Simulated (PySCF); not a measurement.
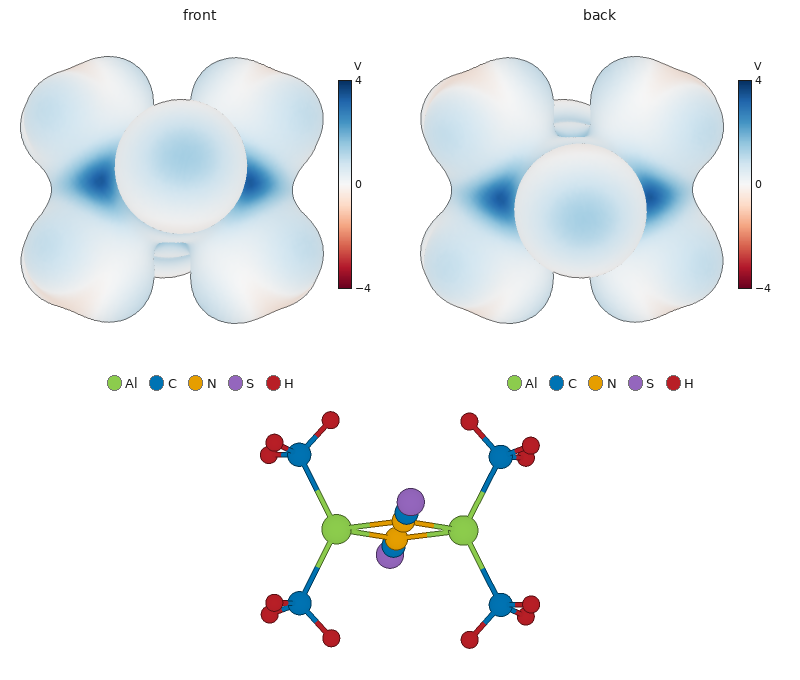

Figure. C₆H₁₂Al₂N₂S₂. The electrostatic potential painted on the density surface at 0.004 e/bohr³, seen from the front and from behind; red is negative and blue positive. The bare structure is drawn below in the same view.

Geometry: PBE0-D3(BJ)/def2-SVP.

Level of theory: PySCF, PBE0/pcSseg-1 Al:pcSseg-2, SCF density, gas phase, non-relativistic.

```xyz
24

Al    0.1273    1.2381   -0.7832
C    -0.5903    1.2178   -2.5964
C     0.9995    2.7372    0.1093
N    -1.1893    0.4138    0.4651
C    -2.2503    0.8112    0.9050
S    -3.6159    1.3223    1.4683
Al   -0.1413   -1.2517    0.7776
C     0.5801   -1.2268    2.5894
C    -1.0261   -2.7395   -0.1209
N     1.1769   -0.4245   -0.4688
C     2.2527   -0.8018   -0.8900
S     3.6363   -1.2876   -1.4313
H    -1.3791    1.9790   -2.7209
H     0.1914    1.4410   -3.3418
H    -1.0295    0.2420   -2.8592
H     1.8996    3.0644   -0.4378
H     0.3285    3.6100    0.1768
H     1.3112    2.4801    1.1346
H     1.3757   -1.9799    2.7185
H     1.0119   -0.2453    2.8437
H    -0.1989   -1.4493    3.3379
H    -1.9290   -3.0618    0.4242
H    -1.3356   -2.4708   -1.1439
H    -0.3636   -3.6182   -0.1960
```

Q: Describe the electrostatic potential map.

A: The most negative region (about −0.4 V) lies over C2, C3, C8 and C9, the most positive (about +3.0 V) over Al1 and Al7.

Q: How polar is the molecule by this calculation?

A: Its dipole moment is 0.02 D.

Run time: the PBE0/pcSseg-1 Al:pcSseg-2 NMR shielding run behind this (24 atoms in its input) needed 61 s of wall time on 2 threads of Intel Xeon 6975P-C, with a peak memory of 2.5 GiB. The host was shared, so the time is rough.
